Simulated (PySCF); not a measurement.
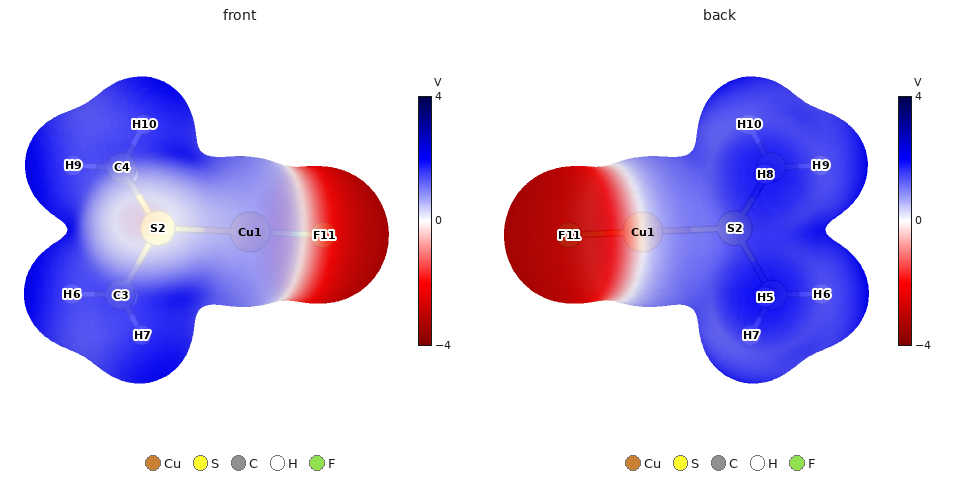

The picture shows: C2H6CuFS (Cu(SMe2)F). The electrostatic potential painted on the density surface at 0.004 e/bohr³, seen from the front and from behind; red is negative and blue positive.

Geometry: PBE0-D3(BJ)/def2-SVP.

These are results of PySCF 2.14.0, wB97X-D/def2-SVPD, SCF density, gas phase, not measurements.

```xyz
11

Cu    0.9801   -0.3249   -1.9090
S     0.8399   -0.2780    0.2514
C    -0.6310   -1.2641    0.6199
C     0.2291    1.3869    0.6118
H    -1.4858   -0.9405    0.0112
H    -0.8691   -1.1902    1.6906
H    -0.3841   -2.3051    0.3727
H    -0.6599    1.6175    0.0095
H     0.0065    1.4771    1.6847
H     1.0350    2.0831    0.3478
F     1.0373   -0.3473   -3.6597
```

**Which sites attract a positive test charge, and which a negative one?**

A positive charge is drawn to the negative regions and a negative charge to the positive ones. The most negative region (about −3.2 V) lies over F11, the most positive (about +2.1 V) over H6 and H9.

**How polar is the molecule by this calculation?**

Its dipole moment is 8.20 D.

A run of the TDDFT wB97X-D/def2-SVPD calculation behind this (11 atoms in its input) took 86 s on one thread of AMD EPYC, with a peak memory of 0.79 GiB. The host was shared, so the time is rough.
